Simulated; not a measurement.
# Run report: C2H10BNSi, nudged elastic band (part 1 of 2)

The run: nudged elastic band of C2H10BNSi, SMILES CCBN[SiH3]. Method and program: RKS B3LYP-D4/def2-SVP.

It belongs to a series of runs on one base structure; here: band between the two ends.

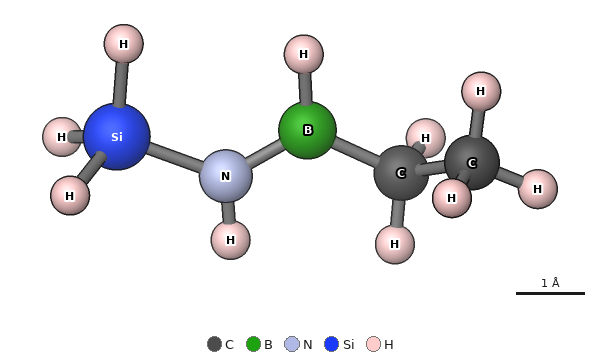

**Figure 1.** The input geometry (ball-and-stick view, seen at a tilt).

### The input
```yaml
crystal:
  periodic: [false, false, false]
  atoms:
    - { symbol: C, position_ang: [-1.808067, -1.653009, -0.680008] }
    - { symbol: C, position_ang: [-0.330506, -1.247342, -0.805836] }
    - { symbol: B, position_ang: [0.146767, -0.212874, 0.287659] }
    - { symbol: "N", position_ang: [0.880144, 0.949331, -0.029949] }
    - { symbol: Si, position_ang: [1.500532, 2.169283, 1.078149] }
    - { symbol: H, position_ang: [-2.090172, -2.424399, -1.415341] }
    - { symbol: H, position_ang: [-2.027858, -2.054074, 0.323011] }
    - { symbol: H, position_ang: [-2.478613, -0.791479, -0.837253] }
    - { symbol: H, position_ang: [-0.119576, -0.885348, -1.829769] }
    - { symbol: H, position_ang: [0.297736, -2.1519, -0.675707] }
    - { symbol: H, position_ang: [-0.107744, -0.410433, 1.458053] }
    - { symbol: H, position_ang: [1.076333, 1.098863, -1.019681] }
    - { symbol: H, position_ang: [2.988526, 2.259208, 0.983143] }
    - { symbol: H, position_ang: [1.100633, 1.788537, 2.456917] }
    - { symbol: H, position_ang: [0.949965, 3.514834, 0.735813] }
basis:
  gaussian: { orbitals: def2-SVP }
hamiltonian:
  xc: b3lyp
  dispersion: d4
neb:
  order_check: false
  images: 5
  f_tol: 0.05
  max_iterations: 60
  final_atoms:
    - { symbol: C, position_ang: [-1.83751035, -1.5271586, -0.86905262] }
    - { symbol: C, position_ang: [-0.3293836, -1.34403099, -0.63282639] }
    - { symbol: B, position_ang: [0.02710994, -0.16064399, 0.35030189] }
    - { symbol: "N", position_ang: [1.01531091, 0.80241116, 0.0587055] }
    - { symbol: Si, position_ang: [1.53834794, 2.1511691, 1.06290434] }
    - { symbol: H, position_ang: [-2.05452981, -2.40234536, -1.50329138] }
    - { symbol: H, position_ang: [-2.37667574, -1.66464465, 0.08269161] }
    - { symbol: H, position_ang: [-2.27864053, -0.6465177, -1.36569822] }
    - { symbol: H, position_ang: [0.19959434, -1.24570331, -1.59962892] }
    - { symbol: H, position_ang: [0.07139371, -2.26794498, -0.16806959] }
    - { symbol: H, position_ang: [-0.55183591, -0.06388388, 1.41279636] }
    - { symbol: H, position_ang: [1.48438136, 0.70499271, -0.84184701] }
    - { symbol: H, position_ang: [1.3272152, 3.44687883, 0.35055455] }
    - { symbol: H, position_ang: [2.99556305, 2.04066044, 1.37173387] }
    - { symbol: H, position_ang: [0.74775949, 2.12595921, 2.31992702] }
  initial_path:
    images:
      - { positions_ang: [[-1.808067, -1.653009, -0.680008], [-0.330506, -1.247342, -0.805836], [0.146767, -0.212874, 0.287659], [0.880144, 0.949331, -0.029949], [1.500532, 2.169283, 1.078149], [-2.090172, -2.424399, -1.415341], [-2.027858, -2.054074, 0.323011], [-2.478613, -0.791479, -0.837253], [-0.119576, -0.885348, -1.829769], [0.297736, -2.1519, -0.675707], [-0.107744, -0.410433, 1.458053], [1.076333, 1.098863, -1.019681], [2.988526, 2.259208, 0.983143], [1.100633, 1.788537, 2.456917], [0.949965, 3.514834, 0.735813]] }
      - { positions_ang: [[-1.75558691, -1.45233389, -0.68313282], [-0.29127627, -1.28004185, -0.77254488], [0.26401496, -0.35512322, 0.36137077], [1.15852617, 0.76276742, 0.08536222], [1.34686643, 2.09723726, 1.01193513], [-2.12163063, -2.1129989, -1.46815377], [-2.06987331, -1.8226667, 0.29288046], [-2.25424227, -0.49183655, -0.82814778], [0.00125936, -0.91999252, -1.75993892], [0.17187022, -2.24776611, -0.64916106], [-0.00937765, -0.58039536, 1.52119303], [1.32457627, 0.89731641, -0.91222429], [2.31530824, 2.46797301, 0.57376954], [1.36865723, 2.04110893, 2.2913233], [0.52900816, 2.94595006, 0.96467009]] }
      - { positions_ang: [[-1.70310683, -1.25165877, -0.68625765], [-0.25204655, -1.3127417, -0.73925376], [0.38126292, -0.49737244, 0.43508253], [1.43690835, 0.57620384, 0.20067344], [1.19320085, 2.02519153, 0.94572126], [-2.15308926, -1.80159881, -1.52096655], [-2.11188862, -1.59125939, 0.26274993], [-2.02987154, -0.1921941, -0.81904257], [0.12209472, -0.95463705, -1.69010885], [0.04600444, -2.34363222, -0.62261512], [0.08898871, -0.75035771, 1.58433306], [1.57281955, 0.69576981, -0.80476758], [1.64209048, 2.67673802, 0.16439608], [1.63668145, 2.29368087, 2.12572961], [0.10805132, 2.37706613, 1.19352719]] }
      - { positions_ang: [[-1.65062674, -1.05098366, -0.68938247], [-0.21281682, -1.34544155, -0.70596265], [0.49851089, -0.63962166, 0.5087943], [1.71529052, 0.38964026, 0.31598465], [1.03953528, 1.95314579, 0.87950739], [-2.1845479, -1.49019871, -1.57377932], [-2.15390393, -1.35985209, 0.23261939], [-1.80550081, 0.10744835, -0.80993735], [0.24293008, -0.98928157, -1.62027877], [-0.07986134, -2.43949833, -0.59606919], [0.18735506, -0.92032007, 1.64747308], [1.82106282, 0.49422322, -0.69731088], [0.96887272, 2.88550304, -0.24497739], [1.90470568, 2.5462528, 1.96013591], [-0.31290551, 1.80818219, 1.42238428]] }
      - { positions_ang: [[-1.71292128, -1.20970864, -0.74927252], [-0.25167241, -1.34497136, -0.6815839], [0.34137724, -0.47996244, 0.45596349], [1.48196399, 0.52723056, 0.23022493], [1.20580617, 2.01915356, 0.94063971], [-2.14120853, -1.7942476, -1.55028334], [-2.2281612, -1.46144961, 0.18264346], [-1.96321405, -0.14387367, -0.99519097], [0.22848483, -1.07475548, -1.61339549], [-0.02944299, -2.38231388, -0.45340265], [-0.05904193, -0.63484134, 1.56924751], [1.70883567, 0.56447972, -0.74548959], [1.08832021, 3.0726283, -0.04646674], [2.26832481, 2.37772201, 1.7640019], [0.04064949, 1.91410786, 1.72156519]] }
      - { positions_ang: [[-1.77521581, -1.36843362, -0.80916257], [-0.29052801, -1.34450117, -0.65720515], [0.18424359, -0.32030321, 0.40313269], [1.24863745, 0.66482086, 0.14446522], [1.37207705, 2.08516133, 1.00177202], [-2.09786917, -2.09829648, -1.52678736], [-2.30241847, -1.56304713, 0.13266754], [-2.12092729, -0.39519569, -1.1804446], [0.21403958, -1.1602294, -1.6065122], [0.02097536, -2.32512943, -0.31073612], [-0.30543892, -0.34936261, 1.49102193], [1.59660851, 0.63473622, -0.7936683], [1.2077677, 3.25975356, 0.1520439], [2.63194393, 2.20919123, 1.56786789], [0.39420449, 2.02003354, 2.0207461]] }
      - { positions_ang: [[-1.83751035, -1.5271586, -0.86905262], [-0.3293836, -1.34403099, -0.63282639], [0.02710994, -0.16064399, 0.35030189], [1.01531091, 0.80241116, 0.0587055], [1.53834794, 2.1511691, 1.06290434], [-2.05452981, -2.40234536, -1.50329138], [-2.37667574, -1.66464465, 0.08269161], [-2.27864053, -0.6465177, -1.36569822], [0.19959434, -1.24570331, -1.59962892], [0.07139371, -2.26794498, -0.16806959], [-0.55183591, -0.06388388, 1.41279636], [1.48438136, 0.70499271, -0.84184701], [1.3272152, 3.44687883, 0.35055455], [2.99556305, 2.04066044, 1.37173387], [0.74775949, 2.12595921, 2.31992702]] }
```

Machine: 2 threads of Intel Xeon (Granite Rapids), 16 GiB of memory available, shared host.

Launch command:
```bash
dft run input.yaml --threads 2 --pin off --max-ram 3072MiB --backend cpu --events-out ev --progress --plain --runs-dir out
```

### What the program printed
```
Engine: dft, x86_64-unknown-linux-gnu
Functional definition: B3LYP
  parameter a0 = 0.2
  parameter ax = 0.72
  parameter ac = 0.81
  exchange = (1 - a0 - ax)*slater_x + ax*b88_x + a0*exact_x
  correlation = (1 - ac)*vwn_rpa_c + ac*lyp_c
1380 factors; integrals over basis functions are off by at most 3.7e-4 eV
mean field evaluation 1: about -12267.2291 eV, gradient 6.8e1 eV
mean field evaluation 2: about -12256.5798 eV, gradient 9.3e1 eV
mean field evaluation 4: about -12277.7703 eV, gradient 5.8e0 eV
mean field evaluation 8: about -12277.8732 eV, gradient 1.6e-1 eV
mean field evaluation 16: about -12277.8733 eV, gradient 1.2e-5 eV
mean field -12277.87327660 eV, -451.2035206735 hartree, gradient 1.2e-5 eV, S^2 0.000000; 0 other end points of the search recorded, 0 dependent functions left out
the calculation of the forces begins
reference -12277.87357166 eV, -451.2035315167 hartree; 24, 24 occupied and 100, 100 virtual orbitals, 1380 factors
1380 factors; integrals over basis functions are off by at most 5.3e-4 eV
mean field evaluation 32: about -12277.8733 eV, gradient 1.3e-5 eV
mean field -12277.87327113 eV, -451.2035204724 hartree, gradient 1.3e-5 eV, S^2 0.000000; 0 other end points of the search recorded, 0 dependent functions left out
[... from here on the field's lines of each further geometry are left out, up to the last ...]
NEB iter   1: max|band force component| = 1.097e1 eV/Å  barrier→ = 5.6677 eV  barrier← = 5.6676 eV  Δτ_max = 0.2000 Å  (177 SCF iters)
NEB iter   2: max|band force component| = 4.179e0 eV/Å  barrier→ = 1.6393 eV  barrier← = 1.6393 eV  Δτ_max = 0.1983 Å  (142 SCF iters)
NEB iter   3: max|band force component| = 2.409e0 eV/Å  barrier→ = 0.6125 eV  barrier← = 0.6125 eV  Δτ_max = 0.2000 Å  (140 SCF iters)
NEB iter   4: max|band force component| = 1.075e0 eV/Å  barrier→ = 0.4540 eV  barrier← = 0.4540 eV  Δτ_max = 0.2000 Å  (137 SCF iters)
NEB iter   5: max|band force component| = 1.147e0 eV/Å  barrier→ = 0.4099 eV  barrier← = 0.4099 eV  Δτ_max = 0.2000 Å  (138 SCF iters)
NEB iter   6: max|band force component| = 9.538e-1 eV/Å  barrier→ = 0.3826 eV  barrier← = 0.3825 eV  Δτ_max = 0.1998 Å  (138 SCF iters)
NEB iter   7: max|band force component| = 7.337e-1 eV/Å  barrier→ = 0.3532 eV  barrier← = 0.3532 eV  Δτ_max = 0.1994 Å  (137 SCF iters)
NEB iter   8: max|band force component| = 5.819e-1 eV/Å  barrier→ = 0.2218 eV  barrier← = 0.2217 eV  Δτ_max = 0.1972 Å  (131 SCF iters)
NEB iter   9: max|band force component| = 2.316e-1 eV/Å  barrier→ = 0.1307 eV  barrier← = 0.1307 eV  CI = image 3  Δτ_max = 0.2000 Å  (129 SCF iters)
NEB iter  10: max|band force component| = 3.082e-1 eV/Å  barrier→ = 0.0545 eV  barrier← = 0.0544 eV  CI = image 3  Δτ_max = 0.2000 Å  (136 SCF iters)
NEB iter  11: max|band force component| = 2.460e-1 eV/Å  barrier→ = 0.0807 eV  barrier← = 0.0807 eV  CI = image 3  Δτ_max = 0.1980 Å  (138 SCF iters)
NEB iter  12: max|band force component| = 2.818e-1 eV/Å  barrier→ = 0.0737 eV  barrier← = 0.0737 eV  CI = image 3  Δτ_max = 0.2000 Å  (126 SCF iters)
NEB iter  13: max|band force component| = 2.863e-1 eV/Å  barrier→ = 0.0375 eV  barrier← = 0.0375 eV  CI = image 3  Δτ_max = 0.1003 Å  (135 SCF iters)
NEB iter  14: max|band force component| = 2.820e-1 eV/Å  barrier→ = 0.0382 eV  barrier← = 0.0381 eV  CI = image 3  Δτ_max = 0.0999 Å  (131 SCF iters)
NEB iter  15: max|band force component| = 2.562e-1 eV/Å  barrier→ = 0.0319 eV  barrier← = 0.0318 eV  CI = image 3  Δτ_max = 0.1880 Å  (131 SCF iters)
NEB iter  16: max|band force component| = 1.692e-1 eV/Å  barrier→ = 0.0201 eV  barrier← = 0.0200 eV  CI = image 3  Δτ_max = 0.1564 Å  (136 SCF iters)
NEB iter  17: max|band force component| = 3.174e-1 eV/Å  barrier→ = 0.0179 eV  barrier← = 0.0179 eV  CI = image 2  Δτ_max = 0.1880 Å  (135 SCF iters)
NEB iter  18: max|band force component| = 6.117e-1 eV/Å  barrier→ = 0.0319 eV  barrier← = 0.0319 eV  CI = image 3  Δτ_max = 0.2000 Å  (132 SCF iters)
NEB iter  19: max|band force component| = 1.090e0 eV/Å  barrier→ = 0.0272 eV  barrier← = 0.0272 eV  CI = image 2  Δτ_max = 0.1994 Å  (122 SCF iters)
NEB iter  20: max|band force component| = 3.916e-1 eV/Å  barrier→ = 0.0235 eV  barrier← = 0.0234 eV  CI = image 2  Δτ_max = 0.1531 Å  (135 SCF iters)
NEB iter  21: max|band force component| = 2.121e-1 eV/Å  barrier→ = 0.0220 eV  barrier← = 0.0220 eV  CI = image 2  Δτ_max = 0.0810 Å  (127 SCF iters)
NEB iter  22: max|band force component| = 7.341e-1 eV/Å  barrier→ = 0.0144 eV  barrier← = 0.0144 eV  CI = image 4  Δτ_max = 0.2000 Å  (126 SCF iters)
NEB iter  23: max|band force component| = 4.746e-1 eV/Å  barrier→ = 0.0533 eV  barrier← = 0.0533 eV  CI = image 2  Δτ_max = 0.0938 Å  (123 SCF iters)
NEB iter  24: max|band force component| = 5.160e-1 eV/Å  barrier→ = 0.0155 eV  barrier← = 0.0155 eV  CI = image 3  Δτ_max = 0.0994 Å  (133 SCF iters)
NEB iter  25: max|band force component| = 3.650e-2 eV/Å  barrier→ = 0.0145 eV  barrier← = 0.0144 eV  CI = image 3  Δτ_max = 0.1673 Å  (132 SCF iters)
NEB iter  26: max|band force component| = 6.936e-1 eV/Å  barrier→ = 0.0154 eV  barrier← = 0.0154 eV  CI = image 3  Δτ_max = 0.1170 Å  (27 SCF iters)
NEB iter  27: max|band force component| = 1.025e-1 eV/Å  barrier→ = 0.0149 eV  barrier← = 0.0149 eV  CI = image 3  Δτ_max = 0.0223 Å  (131 SCF iters)
NEB iter  28: max|band force component| = 4.944e-2 eV/Å  barrier→ = 0.0146 eV  barrier← = 0.0146 eV  CI = image 3  Δτ_max = 0.0289 Å  (125 SCF iters)
the calculation of the forces begins
reference -12277.86972947 eV, -451.2033903192 hartree; 24, 24 occupied and 100, 100 virtual orbitals, 1380 factors
1380 factors; integrals over basis functions are off by at most 3.1e-4 eV
mean field evaluation 1088: about -12277.8578 eV, gradient 1.3e-2 eV
mean field -12277.85782456 eV, -451.2029528216 hartree, gradient 1.4e-5 eV, S^2 0.000000; 1 other end points of the search recorded, 0 dependent functions left out
the calculation of the forces begins
reference -12277.85811614 eV, -451.2029635370 hartree; 24, 24 occupied and 100, 100 virtual orbitals, 1380 factors
NEB iter  29: max|band force component| = 4.993e-2 eV/Å  barrier→ = 0.0146 eV  barrier← = 0.0146 eV  CI = image 3  Δτ_max = 0.0000 Å  (163 SCF iters)
```

Time and hardware: the B3LYP-D4/def2-SVP path search behind this (15 atoms in its input) took 4.3 min (wall time) on 2 threads of Intel Xeon 6975P-C (Granite Rapids). The machine was shared, and the program was a development build.
